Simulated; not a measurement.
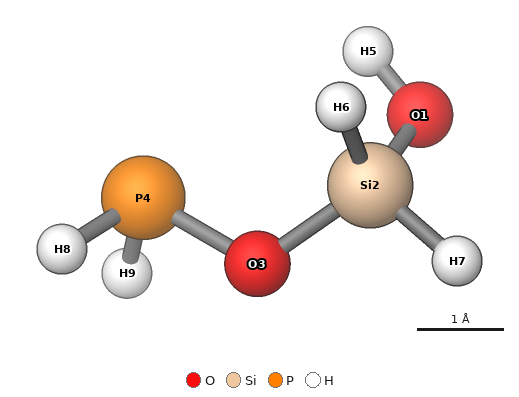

Fig. 1: The structure (ball-and-stick view, seen at a tilt; atoms are numbered from 1 in the order of the input).

Run report: SiPH5O2, frequency calculation

System: SiPH5O2, SMILES O[SiH2]OP.
Method: HF/STO-3G, RHF.

The geometry was optimised with HF/STO-3G. Figures and captions count atoms from 1; the log counts them from 0 in places.

Input:
```yaml
crystal:
  periodic: [false, false, false]
  atoms:
    - {symbol: O, position_ang: [-0.355824, 1.106983, -1.596070]}
    - {symbol: Si, position_ang: [0.869506, 0.542639, -0.605472]}
    - {symbol: O, position_ang: [0.396761, -0.842604, 0.190137]}
    - {symbol: P, position_ang: [-0.979342, -0.776133, 1.168063]}
    - {symbol: H, position_ang: [-1.051008, 1.517769, -1.032957]}
    - {symbol: H, position_ang: [1.239124, 1.549175, 0.336429]}
    - {symbol: H, position_ang: [1.967655, 0.200791, -1.439315]}
    - {symbol: H, position_ang: [-0.425170, -1.409842, 2.270124]}
    - {symbol: H, position_ang: [-1.573203, -1.934978, 0.691961]}
basis:
  gaussian:
    orbitals: STO-3G
hamiltonian:
  xc: hf
phonons:
  temperatures: {t_min: 298.15, t_max: 298.15, t_step: 1}
```

Machine: 1 thread of AMD EPYC (Zen 5), 16 GiB of memory available, shared host.

Launch command:
```bash
dft run input.yaml --threads 1 --pin off --max-ram 3480MiB --events-out events.jsonl --progress --plain --runs-dir runs
```

What the program printed:
```
Functional definition: HF
  name "HF"
  exchange = exact_x
  correlation = 0
450 factors; integrals over basis functions are off by at most 1.1e-5 eV
mean field evaluation 1: about -21035.4339 eV, gradient 2.7e1 eV
mean field evaluation 2: about -21035.5260 eV, gradient 2.7e1 eV
mean field evaluation 4: about -21038.1672 eV, gradient 1.4e0 eV
mean field evaluation 8: about -21038.1774 eV, gradient 2.0e-2 eV
mean field -21038.17738694 eV, -773.1387587813 hartree, gradient 4.4e-5 eV, S^2 0.000000; 0 other end points of the search recorded, 0 dependent functions left out
the calculation of the forces begins
reference -21038.17738694 eV, -773.1387587813 hartree; 25, 25 occupied and 8, 8 virtual orbitals, 450 factors
these checks for a lower state are left out or cut short: stability, starts, cluster_reference, orbital_swaps, neighbouring_geometries, increment
450 factors; integrals over basis functions are off by at most 1.1e-5 eV
mean field evaluation 16: about -21038.1772 eV, gradient 2.6e-6 eV
mean field -21038.17721564 eV, -773.1387524862 hartree, gradient 2.7e-6 eV, S^2 0.000000; 0 other end points of the search recorded, 0 dependent functions left out
[... from here on the field's lines of each further geometry are left out, up to the last ...]
the calculation of the forces begins
reference -21038.17736018 eV, -773.1387577978 hartree; 25, 25 occupied and 8, 8 virtual orbitals, 450 factors
these checks for a lower state are left out or cut short: stability, starts, cluster_reference, orbital_swaps, neighbouring_geometries, increment
450 factors; integrals over basis functions are off by at most 1.1e-5 eV
mean field evaluation 384: about -21038.1772 eV, gradient 1.7e-1 eV
mean field -21038.17736313 eV, -773.1387579061 hartree, gradient 2.7e-6 eV, S^2 0.000000; 0 other end points of the search recorded, 0 dependent functions left out
the calculation of the forces begins
reference -21038.17736313 eV, -773.1387579061 hartree; 25, 25 occupied and 8, 8 virtual orbitals, 450 factors
Total energy: -21038.17738694 eV, -773.1387587813 hartree
Atom 0 at    -0.355824     1.106983    -1.596070 Å, force    -0.000109     0.000073     0.000192 eV/Å
Atom 1 at     0.869506     0.542639    -0.605472 Å, force     0.000179     0.000255    -0.000162 eV/Å
Atom 2 at     0.396761    -0.842604     0.190137 Å, force    -0.000367    -0.000347    -0.000008 eV/Å
Atom 3 at    -0.979342    -0.776133     1.168063 Å, force    -0.000139    -0.001014     0.000552 eV/Å
Atom 4 at    -1.051008     1.517769    -1.032957 Å, force     0.000123    -0.000167    -0.000129 eV/Å
Atom 5 at     1.239124     1.549175     0.336429 Å, force     0.000047    -0.000023    -0.000023 eV/Å
Atom 6 at     1.967655     0.200791    -1.439315 Å, force    -0.000018     0.000047     0.000083 eV/Å
Atom 7 at    -0.425170    -1.409842     2.270124 Å, force     0.000294     0.000712     0.000092 eV/Å
Atom 8 at    -1.573203    -1.934978     0.691961 Å, force    -0.000011     0.000466    -0.000598 eV/Å
Dipole moment:    -0.069992     0.127213     0.304371 e Å
Vibrations: 73.07 97.33 202.18 270.22 380.41 701.73 762.12 910.26 966.37 1108.00 1134.06 1149.40 1212.11 1231.52 1313.35 1505.10 2850.97 2915.77 3005.85 3039.66 4260.77 cm⁻¹, zero-point energy 1.803366 eV
```

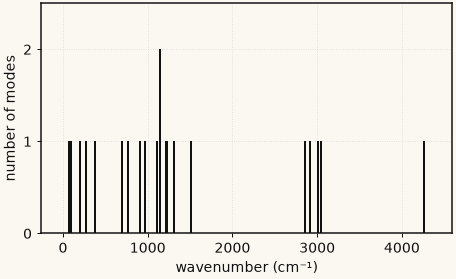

Fig. 2: Harmonic vibrational wavenumbers from the force constants; neighbouring modes closer than 19 cm⁻¹ are counted in one stick. 21 modes from 73 to 4261 cm⁻¹, none imaginary.

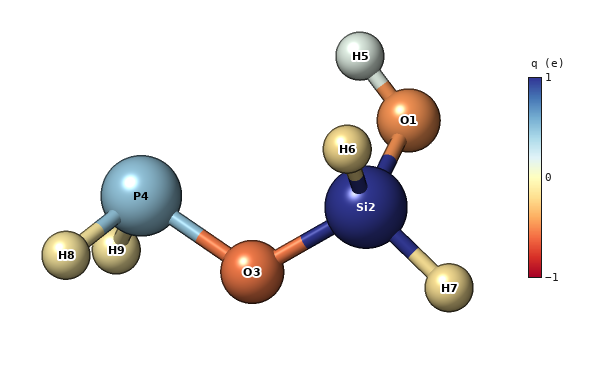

Fig. 3: Mulliken charges, as the colour of each atom (ball-and-stick view, seen at a tilt; atoms are numbered from 1 in the order of the input; Mulliken charges depend strongly on the basis). By element: O −0.55 to −0.47, Si +0.99, P +0.47 and H −0.19 to +0.15 e.

Key numbers:

```csv
quantity,value
outcome,converged
total energy,−773.138759 hartree
basis functions,33
largest force,0.001 eV/Å
zero-point energy,0.066272 hartree
dipole moment,1.62 D
"wavenumbers, lowest and highest",73 and 4261 cm⁻¹
wall time,16 s
peak memory,0.096 GiB
```
